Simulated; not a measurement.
## Nudged elastic band of B2H2IClO

System: B2H2IClO, SMILES BOB(Cl)I.
Method: RHF/def2-SVP.

It belongs to a series of runs on one base structure; here: band between the two ends. Figures and captions count atoms from 1; the log counts them from 0 in places.

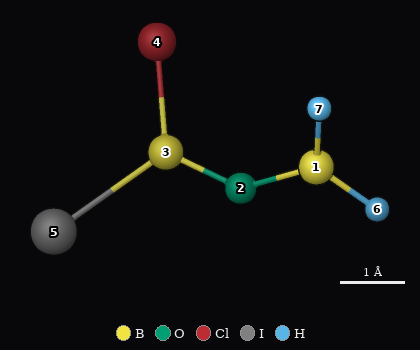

The starting structure (ball-and-stick view, seen at a tilt; atoms are numbered from 1 in the order of the input). Bond lengths as drawn: B–Cl 1.76 Å, B–H 1.19 to 1.20 Å, B–I 2.15 Å and B–O 1.33 to 1.36 Å.

Summary

- outcome: converged
- highest image above the start: 0.015 eV
- highest image above the end: 0.023 eV
- hardware: 1 thread of an Arm (aarch64) CPU, shared host
- wall time: 7 min
- peak memory: 0.28 GiB

Whether the highest image is a saddle point, and of what order, was not checked.

Input file
```yaml
crystal:
  periodic: [false, false, false]
  atoms:
    - { symbol: B, position_ang: [0.201775, 0.020605, 1.363503] }
    - { symbol: O, position_ang: [-0.157927, 0.476103, 0.130879] }
    - { symbol: B, position_ang: [-0.217895, 0.022056, -1.115078] }
    - { symbol: Cl, position_ang: [-0.547048, -1.677557, -1.454459] }
    - { symbol: I, position_ang: [0.068249, 1.406463, -2.741548] }
    - { symbol: H, position_ang: [-0.205279, 0.617915, 2.314565] }
    - { symbol: H, position_ang: [0.919426, -0.933586, 1.456437] }
basis:
  gaussian: { orbitals: def2-SVP }
hamiltonian:
  xc: hf
neb:
  order_check: false
  images: 5
  f_tol: 0.03
  max_iterations: 60
  final_atoms:
    - { symbol: B, position_ang: [0.17607258, 0.1963258, 1.34228997] }
    - { symbol: O, position_ang: [0.21353771, -0.49908062, 0.17415099] }
    - { symbol: B, position_ang: [-0.09711675, -0.39723698, -1.10943565] }
    - { symbol: Cl, position_ang: [-0.623986, -1.82092385, -1.9966529] }
    - { symbol: I, position_ang: [0.07412135, 1.4997658, -2.13896749] }
    - { symbol: H, position_ang: [0.903634, -0.15899829, 2.22040207] }
    - { symbol: H, position_ang: [-0.5849619, 1.11214715, 1.462512] }
  initial_path:
    images:
      - { positions_ang: [[0.201775, 0.020605, 1.363503], [-0.157927, 0.476103, 0.130879], [-0.217895, 0.022056, -1.115078], [-0.547048, -1.677557, -1.454459], [0.068249, 1.406463, -2.741548], [-0.205279, 0.617915, 2.314565], [0.919426, -0.933586, 1.456437]] }
      - { positions_ang: [[0.2530455, 0.07442371, 1.30911343], [-0.24768154, 0.02754117, 0.2376825], [-0.27478578, -0.14084345, -1.06126729], [-0.76183311, -1.61763673, -1.72510855], [0.232221, 1.41403805, -2.34738189], [-0.23936407, 0.77523989, 2.09765629], [1.09969899, -0.60076364, 1.44360452]] }
      - { positions_ang: [[0.304316, 0.12824243, 1.25472386], [-0.33743608, -0.42102065, 0.34448599], [-0.33167656, -0.30374291, -1.00745659], [-0.97661821, -1.55771646, -1.99575809], [0.396193, 1.42161311, -1.95321579], [-0.27344914, 0.93256477, 1.88074757], [1.27997199, -0.26794128, 1.43077204]] }
      - { positions_ang: [[0.3555865, 0.18206114, 1.20033429], [-0.42719062, -0.86958248, 0.45128949], [-0.38856734, -0.46664236, -0.95364588], [-1.19140332, -1.4977962, -2.26640764], [0.560165, 1.42918816, -1.55904968], [-0.3075342, 1.08988966, 1.66383886], [1.46024498, 0.06488108, 1.41793956]] }
      - { positions_ang: [[0.29574853, 0.18681603, 1.24765285], [-0.21361451, -0.74608186, 0.35890999], [-0.29141714, -0.44350723, -1.0055758], [-1.00226421, -1.60550541, -2.17648939], [0.39815045, 1.45271404, -1.75235562], [0.09618853, 0.67359367, 1.84935993], [0.77850935, 0.41396977, 1.43279704]] }
      - { positions_ang: [[0.23591055, 0.19157092, 1.29497141], [-3.84e-05, -0.62258124, 0.26653049], [-0.19426695, -0.42037211, -1.05750573], [-0.81312511, -1.71321463, -2.08657114], [0.2361359, 1.47623992, -1.94566155], [0.49991126, 0.25729769, 2.034881], [0.09677373, 0.76305846, 1.44765452]] }
      - { positions_ang: [[0.17607258, 0.1963258, 1.34228997], [0.21353771, -0.49908062, 0.17415099], [-0.09711675, -0.39723698, -1.10943565], [-0.623986, -1.82092385, -1.9966529], [0.07412135, 1.4997658, -2.13896749], [0.903634, -0.15899829, 2.22040207], [-0.5849619, 1.11214715, 1.462512]] }
```

Launched with:
```bash
dft run input.yaml --threads 1 --pin off --max-ram 2048MiB --backend cpu --events-out ev --progress --plain --runs-dir out
```

Output
```
Engine: dft, aarch64-unknown-linux-gnu
Functional definition: HF
  exchange = exact_x
  correlation = 0
1123 factors; integrals over basis functions are off by at most 3.1e-4 eV
mean field evaluation 1: about -23983.1209 eV, gradient 3.1e1 eV
mean field evaluation 2: about -23983.2968 eV, gradient 3.2e1 eV
mean field evaluation 4: about -23985.7297 eV, gradient 2.8e0 eV
mean field evaluation 8: about -23985.7736 eV, gradient 2.2e-1 eV
mean field -23985.77382274 eV, -881.4609298441 hartree, gradient 6.3e-5 eV, S^2 0.000000; 0 other end points of the search recorded, 0 dependent functions left out
the calculation of the forces begins
reference -23985.77382274 eV, -881.4609298441 hartree; 31, 31 occupied and 65, 65 virtual orbitals, 1123 factors
1123 factors; integrals over basis functions are off by at most 4.0e-4 eV
mean field evaluation 16: about -23985.7388 eV, gradient 2.8e0 eV
mean field -23985.78266562 eV, -881.4612548140 hartree, gradient 6.5e-5 eV, S^2 0.000000; 0 other end points of the search recorded, 0 dependent functions left out
[... from here on the field's lines of each further geometry are left out, up to the last ...]
NEB iter   1: max|band force component| = 8.686e1 eV/Å  barrier→ = 25.8364 eV  barrier← = 25.8452 eV  Δτ_max = 0.2000 Å  (261 SCF iters)
NEB iter   2: max|band force component| = 4.238e1 eV/Å  barrier→ = 13.4655 eV  barrier← = 13.4743 eV  Δτ_max = 0.1963 Å  (193 SCF iters)
NEB iter   3: max|band force component| = 1.825e1 eV/Å  barrier→ = 6.5970 eV  barrier← = 6.6058 eV  Δτ_max = 0.1928 Å  (199 SCF iters)
NEB iter   4: max|band force component| = 8.151e0 eV/Å  barrier→ = 2.9029 eV  barrier← = 2.9118 eV  Δτ_max = 0.1960 Å  (197 SCF iters)
NEB iter   5: max|band force component| = 2.940e0 eV/Å  barrier→ = 1.0303 eV  barrier← = 1.0392 eV  Δτ_max = 0.1964 Å  (196 SCF iters)
NEB iter   6: max|band force component| = 1.400e0 eV/Å  barrier→ = 0.2887 eV  barrier← = 0.2975 eV  Δτ_max = 0.1255 Å  (190 SCF iters)
NEB iter   7: max|band force component| = 1.433e0 eV/Å  barrier→ = 0.1028 eV  barrier← = 0.1116 eV  Δτ_max = 0.0626 Å  (189 SCF iters)
NEB iter   8: max|band force component| = 9.343e-1 eV/Å  barrier→ = 0.0511 eV  barrier← = 0.0599 eV  Δτ_max = 0.0627 Å  (193 SCF iters)
NEB iter   9: max|band force component| = 4.647e-1 eV/Å  barrier→ = 0.0228 eV  barrier← = 0.0317 eV  CI = image 4  Δτ_max = 0.1249 Å  (190 SCF iters)
NEB iter  10: max|band force component| = 2.993e-1 eV/Å  barrier→ = 0.0186 eV  barrier← = 0.0274 eV  CI = image 4  Δτ_max = 0.0546 Å  (191 SCF iters)
NEB iter  11: max|band force component| = 1.821e-1 eV/Å  barrier→ = 0.0118 eV  barrier← = 0.0206 eV  CI = image 4  Δτ_max = 0.1249 Å  (193 SCF iters)
NEB iter  12: max|band force component| = 3.138e-1 eV/Å  barrier→ = 0.0184 eV  barrier← = 0.0272 eV  CI = image 4  Δτ_max = 0.0627 Å  (190 SCF iters)
NEB iter  13: max|band force component| = 7.685e-1 eV/Å  barrier→ = 0.0465 eV  barrier← = 0.0554 eV  CI = image 2  Δτ_max = 0.0313 Å  (190 SCF iters)
NEB iter  14: max|band force component| = 5.333e-1 eV/Å  barrier→ = 0.0250 eV  barrier← = 0.0338 eV  CI = image 2  Δτ_max = 0.0627 Å  (194 SCF iters)
NEB iter  15: max|band force component| = 2.801e-1 eV/Å  barrier→ = 0.0133 eV  barrier← = 0.0222 eV  CI = image 5  Δτ_max = 0.0632 Å  (191 SCF iters)
NEB iter  16: max|band force component| = 1.958e-1 eV/Å  barrier→ = 0.0117 eV  barrier← = 0.0205 eV  CI = image 4  Δτ_max = 0.0631 Å  (192 SCF iters)
NEB iter  17: max|band force component| = 4.548e-1 eV/Å  barrier→ = 0.0183 eV  barrier← = 0.0271 eV  CI = image 5  Δτ_max = 0.0313 Å  (193 SCF iters)
NEB iter  18: max|band force component| = 1.629e-1 eV/Å  barrier→ = 0.0100 eV  barrier← = 0.0189 eV  CI = image 5  Δτ_max = 0.0272 Å  (194 SCF iters)
NEB iter  19: max|band force component| = 5.439e-2 eV/Å  barrier→ = 0.0100 eV  barrier← = 0.0189 eV  CI = image 5  Δτ_max = 0.0373 Å  (194 SCF iters)
NEB iter  20: max|band force component| = 5.244e-2 eV/Å  barrier→ = 0.0112 eV  barrier← = 0.0201 eV  CI = image 5  Δτ_max = 0.0440 Å  (197 SCF iters)
NEB iter  21: max|band force component| = 8.004e-2 eV/Å  barrier→ = 0.0125 eV  barrier← = 0.0213 eV  CI = image 5  Δτ_max = 0.0221 Å  (196 SCF iters)
NEB iter  22: max|band force component| = 3.232e-1 eV/Å  barrier→ = 0.0130 eV  barrier← = 0.0218 eV  CI = image 5  Δτ_max = 0.0110 Å  (197 SCF iters)
NEB iter  23: max|band force component| = 1.579e-1 eV/Å  barrier→ = 0.0132 eV  barrier← = 0.0220 eV  CI = image 5  Δτ_max = 0.0220 Å  (193 SCF iters)
NEB iter  24: max|band force component| = 9.516e-2 eV/Å  barrier→ = 0.0135 eV  barrier← = 0.0224 eV  CI = image 5  Δτ_max = 0.0220 Å  (197 SCF iters)
NEB iter  25: max|band force component| = 6.599e-2 eV/Å  barrier→ = 0.0137 eV  barrier← = 0.0226 eV  CI = image 5  Δτ_max = 0.0220 Å  (195 SCF iters)
NEB iter  26: max|band force component| = 7.710e-2 eV/Å  barrier→ = 0.0139 eV  barrier← = 0.0227 eV  CI = image 5  Δτ_max = 0.0110 Å  (194 SCF iters)
NEB iter  27: max|band force component| = 7.613e-2 eV/Å  barrier→ = 0.0140 eV  barrier← = 0.0228 eV  CI = image 5  Δτ_max = 0.0110 Å  (195 SCF iters)
NEB iter  28: max|band force component| = 6.614e-2 eV/Å  barrier→ = 0.0141 eV  barrier← = 0.0230 eV  CI = image 5  Δτ_max = 0.0110 Å  (194 SCF iters)
NEB iter  29: max|band force component| = 5.204e-2 eV/Å  barrier→ = 0.0142 eV  barrier← = 0.0231 eV  CI = image 5  Δτ_max = 0.0110 Å  (195 SCF iters)
NEB iter  30: max|band force component| = 4.548e-2 eV/Å  barrier→ = 0.0143 eV  barrier← = 0.0232 eV  CI = image 5  Δτ_max = 0.0110 Å  (193 SCF iters)
NEB iter  31: max|band force component| = 8.217e-2 eV/Å  barrier→ = 0.0144 eV  barrier← = 0.0232 eV  CI = image 5  Δτ_max = 0.0055 Å  (194 SCF iters)
NEB iter  32: max|band force component| = 4.570e-2 eV/Å  barrier→ = 0.0144 eV  barrier← = 0.0233 eV  CI = image 5  Δτ_max = 0.0055 Å  (194 SCF iters)
NEB iter  33: max|band force component| = 6.287e-2 eV/Å  barrier→ = 0.0144 eV  barrier← = 0.0233 eV  CI = image 5  Δτ_max = 0.0027 Å  (195 SCF iters)
NEB iter  34: max|band force component| = 4.548e-2 eV/Å  barrier→ = 0.0145 eV  barrier← = 0.0233 eV  CI = image 5  Δτ_max = 0.0027 Å  (193 SCF iters)
the calculation of the forces begins
reference -23985.77642287 eV, -881.4610253973 hartree; 31, 31 occupied and 65, 65 virtual orbitals, 1123 factors
1123 factors; integrals over basis functions are off by at most 5.1e-4 eV
mean field -23985.75935102 eV, -881.4603980185 hartree, gradient 1.8e-5 eV, S^2 0.000000; 1 other end points of the search recorded, 0 dependent functions left out
the calculation of the forces begins
reference -23985.75935102 eV, -881.4603980185 hartree; 31, 31 occupied and 65, 65 virtual orbitals, 1123 factors
NEB iter  35: max|band force component| = 2.992e-2 eV/Å  barrier→ = 0.0145 eV  barrier← = 0.0233 eV  CI = image 5  Δτ_max = 0.0000 Å  (497 SCF iters)
```

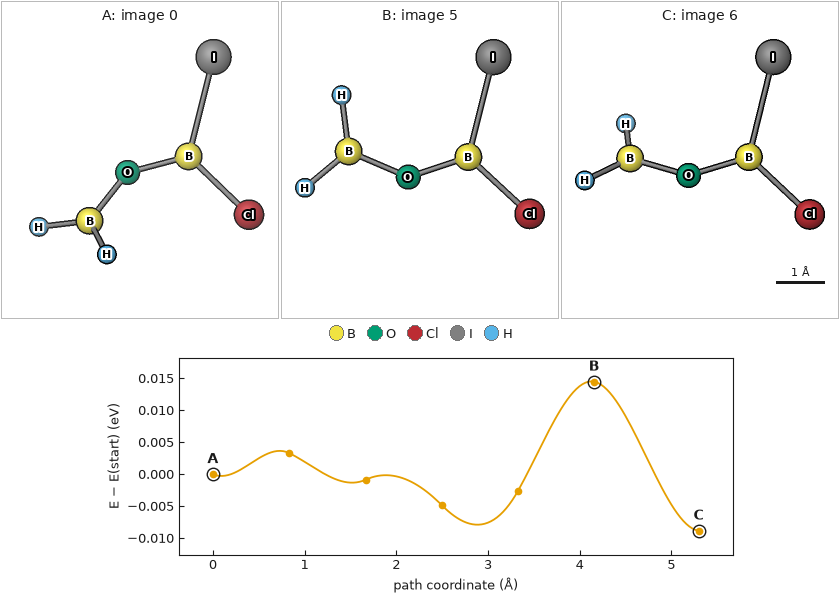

Images of the last band (counted from 0; ball-and-stick, seen on its broad side) above the energy along the path; the line is a cubic interpolation that uses the forces. The highest image is number 5, 0.014 eV above the start and 0.023 eV above the end (the climbing image); the end lies 0.009 eV below the start. The path is 5.30 Å long. The band converged in 35 iterations.

```
Total energy: -23985.75935102 eV, -881.4603980185 hartree
Atom 0 at     0.243060     0.198651     1.323510 Å, force    -0.001461    -0.000981    -0.002038 eV/Å
Atom 1 at    -0.045764    -0.569247     0.232109 Å, force     0.001930    -0.004342     0.004958 eV/Å
Atom 2 at    -0.219090    -0.410145    -1.077873 Å, force    -0.000720     0.004194    -0.003757 eV/Å
Atom 3 at    -0.624893    -1.815027    -2.053166 Å, force    -0.001133    -0.000434    -0.000034 eV/Å
Atom 4 at    -0.018788     1.512941    -2.054912 Å, force     0.001478    -0.000742     0.000161 eV/Å
Atom 5 at     0.326115    -0.362875     2.374897 Å, force     0.001632     0.000308     0.000495 eV/Å
Atom 6 at     0.400660     1.377701     1.209734 Å, force    -0.001727     0.001998     0.000215 eV/Å
Dipole moment:     0.047936     0.059787     0.260766 e Å
this run last wrote the band of iteration 35 to [file]
```

The last band as extended XYZ (Å, eV, eV/Å)
```
7
Properties=species:S:1:pos:R:3:forces:R:3 image=0 energy=-23985.77382
B     0.2018    0.0206    1.3635    0.0000   0.0025  -0.0100
O    -0.1579    0.4761    0.1309    0.0005  -0.0128  -0.0056
B    -0.2179    0.0221   -1.1151    0.0015  -0.0002   0.0077
Cl   -0.5470   -1.6776   -1.4545   -0.0002   0.0045  -0.0013
I     0.0682    1.4065   -2.7415   -0.0002  -0.0013   0.0078
H    -0.2053    0.6179    2.3146    0.0034  -0.0003   0.0002
H     0.9194   -0.9336    1.4564   -0.0051   0.0076   0.0013
7
Properties=species:S:1:pos:R:3:forces:R:3 image=1 energy=-23985.77052
B     0.2554    0.0590    1.3953    0.0025  -0.0003   0.0040
O    -0.2050    0.2018    0.1334   -0.0001  -0.0019  -0.0006
B    -0.2888   -0.0847   -1.1484   -0.0033  -0.0096  -0.0035
Cl   -0.8955   -1.6522   -1.6835   -0.0008   0.0075  -0.0002
I     0.2940    1.3985   -2.6057    0.0009   0.0011   0.0013
H    -0.3820    0.5381    2.2855   -0.0008  -0.0005  -0.0033
H     1.2831   -0.5285    1.5778    0.0015   0.0037   0.0024
7
Properties=species:S:1:pos:R:3:forces:R:3 image=2 energy=-23985.77469
B     0.3251    0.0764    1.3916   -0.0017  -0.0151  -0.0031
O     0.0611   -0.2310    0.1045    0.0177   0.0301   0.0020
B    -0.2847   -0.2148   -1.1594   -0.0091  -0.0108   0.0000
Cl   -1.2035   -1.5507   -1.8496   -0.0023  -0.0073  -0.0101
I     0.2924    1.4540   -2.4124   -0.0030  -0.0024   0.0081
H    -0.4803    0.7086    2.0112    0.0018   0.0089  -0.0004
H     1.3512   -0.3106    1.8683   -0.0034  -0.0034   0.0035
7
Properties=species:S:1:pos:R:3:forces:R:3 image=3 energy=-23985.77867
B     0.2277    0.1486    1.3684   -0.0046  -0.0032   0.0030
O    -0.3721   -0.1459    0.1895   -0.0054   0.0180   0.0085
B    -0.3236   -0.2529   -1.1229    0.0055   0.0022   0.0008
Cl   -1.1072   -1.6056   -1.9299   -0.0045  -0.0106  -0.0051
I     0.6886    1.2581   -2.2978    0.0053  -0.0028   0.0023
H    -0.4515    0.5889    2.2475   -0.0016  -0.0080   0.0020
H     1.3994   -0.0593    1.4995    0.0054   0.0043  -0.0115
7
Properties=species:S:1:pos:R:3:forces:R:3 image=4 energy=-23985.77642
B     0.2451    0.1853    1.3257    0.0020  -0.0005  -0.0091
O    -0.3651   -0.3944    0.2535   -0.0008   0.0026   0.0083
B    -0.3240   -0.3519   -1.0733    0.0000   0.0032  -0.0054
Cl   -0.9072   -1.7298   -1.9956    0.0072  -0.0046  -0.0001
I     0.4174    1.3882   -2.1273   -0.0101   0.0048   0.0009
H    -0.2566    0.0214    2.3971   -0.0113   0.0085   0.0040
H     1.2518    0.8131    1.1742    0.0129  -0.0139   0.0013
7
Properties=species:S:1:pos:R:3:forces:R:3 image=5 energy=-23985.75935
B     0.2431    0.1987    1.3235   -0.0015  -0.0010  -0.0020
O    -0.0458   -0.5692    0.2321    0.0019  -0.0043   0.0050
B    -0.2191   -0.4101   -1.0779   -0.0007   0.0042  -0.0038
Cl   -0.6249   -1.8150   -2.0532   -0.0011  -0.0004   0.0000
I    -0.0188    1.5129   -2.0549    0.0015  -0.0007   0.0002
H     0.3261   -0.3629    2.3749    0.0016   0.0003   0.0005
H     0.4007    1.3777    1.2097   -0.0017   0.0020   0.0002
7
Properties=species:S:1:pos:R:3:forces:R:3 image=6 energy=-23985.78267
B     0.1761    0.1963    1.3423    0.0047  -0.0065  -0.0026
O     0.2135   -0.4991    0.1742   -0.0030  -0.0011  -0.0083
B    -0.0971   -0.3972   -1.1094    0.0021   0.0014  -0.0081
Cl   -0.6240   -1.8209   -1.9967   -0.0001   0.0042   0.0076
I     0.0741    1.4998   -2.1390   -0.0002  -0.0031   0.0023
H     0.9036   -0.1590    2.2204   -0.0006   0.0037   0.0066
H    -0.5850    1.1121    1.4625   -0.0029   0.0015   0.0024
```
